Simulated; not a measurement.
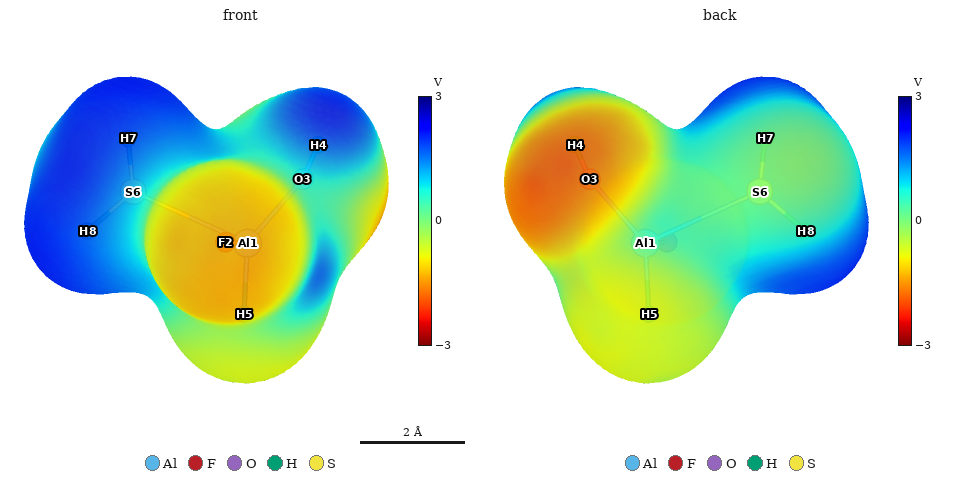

The picture shows: AlFH$_{4}$OS. The molecular electrostatic potential painted on the density surface at 0.002 e/bohr³, seen from the front and from behind; red is negative and blue positive.

Theory: RKS PBE-D4/6-31G*.

```xyz
8

Al   -0.0431   -0.0863    0.0470
F     0.1091   -0.9004    1.5154
O     1.3374   -0.0613   -1.0055
H     2.1490   -0.5009   -0.6968
H    -1.4941    0.0992   -0.5845
S     0.1941    2.3046    1.0173
H     1.2827    2.0764    1.7983
H    -0.6645    2.2089    2.0674
```

> Which sites attract a positive test charge, and which a negative one?

A positive charge is drawn to the negative regions and a negative charge to the positive ones. The most negative region (about −1.9 V, or −44 kcal/mol for a unit charge) lies over O3, the most positive (about +2.1 V, or +48 kcal/mol for a unit charge) over H4, S6, H7 and H8. O3 is a likely acceptor of a hydrogen bond.

The PBE-D4/6-31G* relaxation behind this (8 atoms in its input) took 59 s on one thread of Arm Neoverse V2, with a peak memory of 0.15 GiB. The host was shared, so the time is rough. The program was a development build.
